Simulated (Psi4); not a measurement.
# Single-point calculation of CH$_{5}$FSSn

- system: CH$_{5}$FSSn, SMILES [CH3][SnH]([F])[SH]
- method: HF/def2-SVPD, RHF, core potentials def2 (Psi4 1.11)

The geometry comes from this level: PBE0-D4/def2-TZVP.

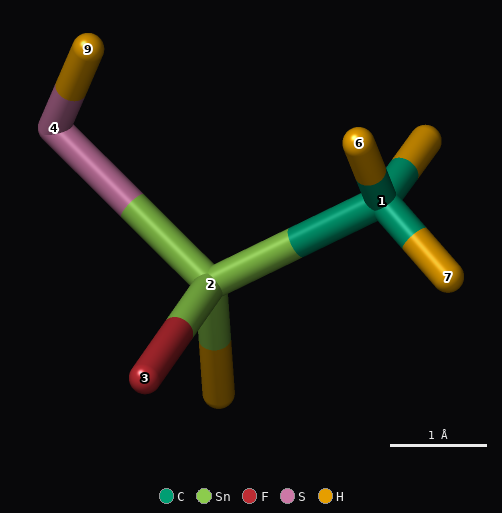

**Figure 1.** The input geometry (stick view, seen at a tilt; atoms are numbered from 1 in the order of the input). Sticks mark near contacts.

**Input (calc.py)**
```python
import psi4

psi4.set_memory('1600 MB')
psi4.set_num_threads(1)
psi4.set_output_file('run.log', False)

mol = psi4.geometry("""
0 1
C     -0.089600     0.676900    -1.164400
Sn     0.418000    -0.751300     0.319200
F      2.071800    -0.078700     1.050300
S     -1.161400    -0.817600     2.108400
H     -1.046800     0.420100    -1.617600
H     -0.157800     1.658300    -0.695900
H      0.687400     0.695100    -1.928400
H      0.765200    -2.352900    -0.138400
H     -1.398400     0.503700     2.049800
symmetry c1
""")

psi4.set_options({
    'basis': 'def2-SVPD',
    'scf_type': 'df',
    'scf_initial_accelerator': 'none',
})

E, wfn = psi4.energy('hf', molecule=mol, return_wfn=True)
print(f'hf energy: {E:.10f} Eh')
```

Hardware: 1 thread of Intel Xeon (Granite Rapids), 16 GiB of memory available, shared host.

Launch command:
```bash
python calc.py
```

**What the program printed**
```
h
    h
    h

    -----------------------------------------------------------------------

    Memory:     1.5 GiB
    Threads:    1
                ecpint, einsums, f̶o̶r̶t̶e̶, gauxc, gcp, g̶d̶m̶a̶, geometric, g̶p̶u̶_̶d̶f̶c̶c̶,
                i̶n̶t̶e̶g̶r̶a̶t̶o̶r̶x̶x̶, i̶p̶i̶, libefp, m̶d̶i̶, m̶p̶2̶d̶, m̶r̶c̶c̶, ooo,
                o̶p̶e̶n̶f̶e̶r̶m̶i̶o̶n̶p̶s̶i̶4̶, pcmsolver, p̶s̶i̶4̶f̶o̶c̶k̶c̶i̶, p̶s̶i̶x̶a̶s̶,
                p̶y̶e̶i̶n̶s̶u̶m̶s̶, r̶e̶s̶p̶, s̶i̶m̶i̶n̶t̶, s̶n̶s̶m̶p̶2̶,
                v̶2̶r̶d̶m̶_̶c̶a̶s̶s̶c̶f̶

   => Loading Basis Set <=

    Name: DEF2-SVPD
    Role: ORBITAL
    Keyword: BASIS

    !!!  WARNING: ECP capability is in beta. Please check occupations closely.  !!!

         ---------------------------------------------------------
                                   SCF
                              RHF Reference
                        1 Threads,   1525 MiB Core
         ---------------------------------------------------------

  ==> Geometry <==

    Molecular point group: c1
    Full point group: C1

    Geometry (in Angstrom), charge = 0, multiplicity = 1:

       Center              X                  Y                   Z               Mass
    ------------   -----------------  -----------------  -----------------  -----------------
         C           -0.356283871231     1.255169861052    -1.746136663542    12.000000000000
         SN           0.151316128769    -0.173030138948    -0.262536663542   119.902201630000
         F            1.805116128769     0.499569861052     0.468563336458    18.998403162730
         S           -1.428083871231    -0.239330138948     1.526663336458    31.972071174400
         H           -1.313483871231     0.998369861052    -2.199336663542     1.007825032230
         H           -0.424483871231     2.236569861052    -1.277636663542     1.007825032230
         H            0.420716128769     1.273369861052    -2.510136663542     1.007825032230
         H            0.498516128769    -1.774630138948    -0.720136663542     1.007825032230
         H           -1.665083871231     1.081969861052     1.468063336458     1.007825032230

  Running in c1 symmetry.

  Rotational constants: A =      0.14071  B =      0.07405  C =      0.05894 [cm^-1]
  Rotational constants: A =   4218.34359  B =   2219.93462  C =   1767.06867 [MHz]
  Nuclear repulsion =  268.066290363132566

  Charge       = 0
  Multiplicity = 1
  Electrons    = 58
  Nalpha       = 29
  Nbeta        = 29

  ==> Algorithm <==

  SCF Algorithm Type is DF.
  DIIS enabled.
  MOM disabled.
  Fractional occupation disabled.
  Guess Type is SAD.
  Energy threshold   = 1.00e-06
  Density threshold  = 1.00e-06
  Integral threshold = 1.00e-12

  ==> Primary Basis <==

  Basis Set: DEF2-SVPD
    Blend: DEF2-SVPD
    Number of shells: 60
    Number of basis functions: 142
    Number of Cartesian functions: 151
    Spherical Harmonics?: true
    Max angular momentum: 2

  Core potential: DEF2-SVPD
    Number of shells: 4
    Number of ECP primitives: 18
    Number of ECP core electrons: 28
    Max angular momentum: 3

   => Loading Basis Set <=

    Name: (DEF2-SVPD AUX)
    Role: JKFIT
    Keyword: DF_BASIS_SCF

  ==> Integral Setup <==

  DFHelper Memory: AOs need 0.095 GiB; user supplied 1.118 GiB.
  SCF_SUBTYPE=INCORE selected. In-core MEM_DF algorithm will be used.
  Using in-core AOs.

  ==> MemDFJK: Density-Fitted J/K Matrices <==

    J tasked:                   Yes
    K tasked:                   Yes
    wK tasked:                   No
    Memory [MiB]:              1144
    Algorithm:                 Core
    Schwarz Cutoff:           1E-12
    Mask sparsity (%):       1.4481
    Fitting Condition:        1E-10

   => Auxiliary Basis Set <=

  Basis Set: (DEF2-SVPD AUX)
    Blend: DEF2-UNIVERSAL-JKFIT
    Number of shells: 164
    Number of basis functions: 588
    Number of Cartesian functions: 746
    Spherical Harmonics?: true
    Max angular momentum: 5

  Minimum eigenvalue in the overlap matrix is 4.9524936287E-04.
  Reciprocal condition number of the overlap matrix is 5.8456739158E-05.
    Using symmetric orthogonalization.

  ==> Pre-Iterations <==

  SCF Guess: Superposition of Atomic Densities via on-the-fly atomic UHF (no occupation information).

   -------------------------
    Irrep   Nso     Nmo
   -------------------------
     A        142     142
   -------------------------
    Total     142     142
   -------------------------

  ==> Iterations <==

                           Total Energy        Delta E     RMS |[F,P]|

   @DF-RHF iter SAD:  -749.02432252369465   -7.49024e+02   0.00000e+00
   @DF-RHF iter   1:  -750.75285766908291   -1.72854e+00   4.11687e-03 DIIS
   @DF-RHF iter   2:  -750.88514740926541   -1.32290e-01   2.31182e-03 DIIS
   @DF-RHF iter   3:  -750.92389773608033   -3.87503e-02   3.48065e-04 DIIS
   @DF-RHF iter   4:  -750.92559369763512   -1.69596e-03   1.32113e-04 DIIS
   @DF-RHF iter   5:  -750.92597713466171   -3.83437e-04   2.94322e-05 DIIS
   @DF-RHF iter   6:  -750.92599867675699   -2.15421e-05   9.04283e-06 DIIS
   @DF-RHF iter   7:  -750.92600081820808   -2.14145e-06   2.19188e-06 DIIS
   @DF-RHF iter   8:  -750.92600099228082   -1.74073e-07   5.20635e-07 DIIS
  Energy and wave function converged.

  ==> Post-Iterations <==

    Orbital Energies [Eh]
    ---------------------

    Doubly Occupied:

       1A    -91.935441     2A    -26.230802     3A    -11.257272
       4A     -8.967629     5A     -6.655230     6A     -6.654513
       7A     -6.652443     8A     -5.906494     9A     -4.097790
      10A     -4.096932    11A     -4.094208    12A     -1.495499
      13A     -1.367665    14A     -1.364297    15A     -1.360780
      16A     -1.359390    17A     -1.349242    18A     -0.968122
      19A     -0.946955    20A     -0.682557    21A     -0.604537
      22A     -0.599649    23A     -0.587752    24A     -0.585463
      25A     -0.566951    26A     -0.532305    27A     -0.454608
      28A     -0.425657    29A     -0.388426

    Virtual:

      30A      0.063594    31A      0.078687    32A      0.085275
      33A      0.092005    34A      0.109737    35A      0.120983
      36A      0.129737    37A      0.144446    38A      0.156103
      39A      0.161916    40A      0.165958    41A      0.180098
      42A      0.184646    43A      0.196384    44A      0.215038
      45A      0.231874    46A      0.246741    47A      0.262134
      48A      0.270282    49A      0.278534    50A      0.303225
      51A      0.306882    52A      0.318505    53A      0.336412
      54A      0.341869    55A      0.353167    56A      0.361934
      57A      0.376744    58A      0.394164    59A      0.402275
      60A      0.408889    61A      0.418670    62A      0.426472
      63A      0.429583    64A      0.439581    65A      0.454799
      66A      0.468038    67A      0.472657    68A      0.480492
      69A      0.486662    70A      0.497260    71A      0.507594
      72A      0.530276    73A      0.551029    74A      0.557252
      75A      0.562041    76A      0.567667    77A      0.601298
      78A      0.628167    79A      0.648647    80A      0.669507
      81A      0.700275    82A      0.766679    83A      0.779163
      84A      0.794393    85A      0.834641    86A      0.862355
      87A      0.888120    88A      0.905165    89A      0.940358
      90A      0.964064    91A      0.983675    92A      1.019707
      93A      1.050443    94A      1.054909    95A      1.062537
      96A      1.101127    97A      1.114101    98A      1.167564
      99A      1.180143   100A      1.188269   101A      1.216740
     102A      1.233498   103A      1.240512   104A      1.269613
     105A      1.282497   106A      1.316214   107A      1.341254
     108A      1.486558   109A      1.521064   110A      1.779689
     111A      1.799527   112A      1.807935   113A      1.853847
     114A      1.918445   115A      1.968376   116A      1.987428
     117A      2.005286   118A      2.032313   119A      2.113075
     120A      2.135146   121A      2.169208   122A      2.220125
     123A      2.260608   124A      2.276156   125A      2.303284
     126A      2.367978   127A      2.558770   128A      2.574763
     129A      2.806183   130A      2.810068   131A      3.105399
     132A      3.395640   133A      3.401349   134A      3.789505
     135A      3.797906   136A      3.831109   137A      3.841063
     138A      3.859156   139A     16.256496   140A     16.353216
     141A     16.630959   142A     52.962684

    Final Occupation by Irrep:
              A
    DOCC [    29 ]
    NA   [    29 ]
    NB   [    29 ]

  @DF-RHF Final Energy:  -750.92600099228082

   => Energetics <=

    Nuclear Repulsion Energy =            268.0662903631325662
    One-Electron Energy =               -1653.6073586477286881
    Two-Electron Energy =                 634.6150672923153024
    Total Energy =                       -750.9260009922808194

Computation Completed

Properties will be evaluated at   0.000000,   0.000000,   0.000000 [a0]

Properties computed using the SCF density matrix

 Multipole Moments:

 ------------------------------------------------------------------------------------
     Multipole            Electronic (a.u.)      Nuclear  (a.u.)        Total (a.u.)
 ------------------------------------------------------------------------------------

 L = 1.  Multiply by 2.5417464519 to convert [e a0] to [Debye]
 Dipole X            :         14.1286516          -14.9210215           -0.7923699
 Dipole Y            :        -15.3670553           15.5087025            0.1416472
 Dipole Z            :        -14.6394387           13.5150822           -1.1243565
 Magnitude           :                                                    1.3827840

 ------------------------------------------------------------------------------------

	total time  =          1 seconds =       0.02 minutes
```

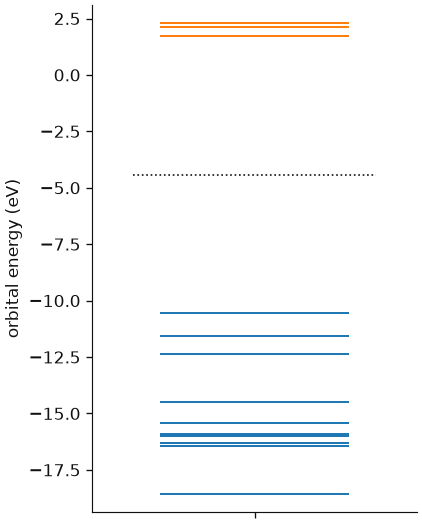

**Figure 2.** Orbital energies near the frontier; the dotted line parts filled from empty levels, and levels within 0.02 eV of each other stand side by side. Highest filled −10.57 eV, lowest empty 1.73 eV, 12.30 eV apart.

**Key numbers**

| quantity | value |
| --- | --- |
| outcome | converged |
| total energy | −750.926001 hartree |
| basis functions | 142 |
| HOMO | −10.57 eV |
| LUMO | 1.73 eV |
| dipole moment | 3.51 D |
| wall time | 2.5 s |
| peak memory | 0.29 GiB |
